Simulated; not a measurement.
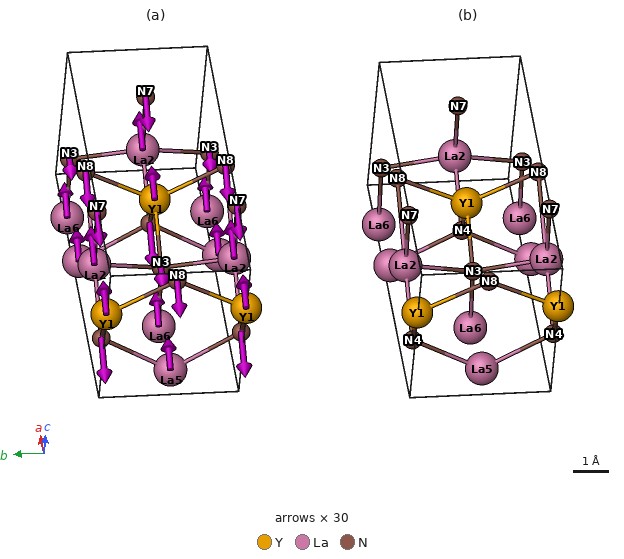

The structure of a crystal of La3YN4 (a generated structure, set up in Cm) before (left) and after (right) a relaxation, at one scale. The purple arrows give the displacements (the part carried along by the change of the cell is left out), 30 times their true length.

A ball-and-stick model of the conventional cell (2 times the calculation's cell), seen from a free direction. Lengths and directions refer to the drawn axes.

Theory: DFT, r2SCAN, plane waves, PAW.

Input
```yaml
crystal:
  lattice:
    - [6.7760668835, -2.0408497822, -0.4405952884]
    - [6.7760668835, 2.0408497822, -0.4405952884]
    - [-3.3395773535, 0.0, 6.2704734944]
  atoms:
    - { symbol: "Y", position: [1.0087262264, 1.0087262264, 0.3471303983] }
    - { symbol: La, position: [0.2683472217, 0.2683472217, 0.9341024496] }
    - { symbol: "N", position: [0.8101289135, 0.8101289135, 0.1462174876] }
    - { symbol: "N", position: [0.0507796904, 0.0507796904, 0.7060551978] }
    - { symbol: La, position: [0.5115157968, 0.5115157968, 0.8397111727] }
    - { symbol: La, position: [0.7569849339, 0.7569849339, 0.4236218374] }
    - { symbol: "N", position: [0.3025641042, 0.3025641042, 0.6330341386] }
    - { symbol: "N", position: [0.5409531132, 0.5409531132, 0.220127318] }
kpoints:
  mp_grid: { grid: [6, 6, 4] }
hamiltonian:
  xc: r2scan
scf:
  occupations: { method: fermi_dirac, width: 0.02 }
relax:
  f_tol: 0.005
  cell: {}
output:
  write_density: true
  write_potential: true
  elf: true
  volumetric_format: npy
```

Command:
```bash
dft run input.yaml --threads 4 --pin off --max-ram 6451MiB --backend cpu --events-out ev --progress --plain --runs-dir out
```

**Summarise the run.**

N4 moves most relative to the cell: 0.051 Å along [−1 0 −1]. By element the largest moves are N 0.051 Å, La 0.044 Å, Y 0.039 Å. Cell: a 13.535 → 13.293 Å (−1.8 %), b 4.082 → 4.113 Å (+0.8 %), c 7.104 → 7.170 Å (+0.9 %), β 121.4° → 122.4°. Volume −1.2 %. Some distances before and after: La2–N8 3.149 → 2.975 Å, La2–N4 2.513 → 2.537 Å, La5–N8 2.515 → 2.533 Å, La6–N8 2.497 → 2.504 Å. Among the angles between lasting bonds that change: Y1–N4–La2 103.7° → 101.0°, N3–Y1–N4 102.4° → 99.9°, N7–La2–N8 82.1° → 84.5°. The space group stays Cm (No. 8). Over 6 accepted moves (7 points after the start) the energy falls by 1.3 meV per atom. Largest force component: 0.039 eV/Å at the start, 0.0027 eV/Å at the end. Pressure: −0.50 GPa at the start and 0.00 GPa at the end. At 1 point the geometry stayed and the basis and grid were re-selected for the new cell (energy shift of 0.1 meV per atom at most each time).

Time and hardware: the r2SCAN relaxation behind this (8 atoms in its input) took 4.2 min of wall time on 4 threads of Intel Xeon at 2.5 GHz (Skylake/Cascade Lake), with a peak memory of 1.4 GiB. The host was shared, and the program was a development build.
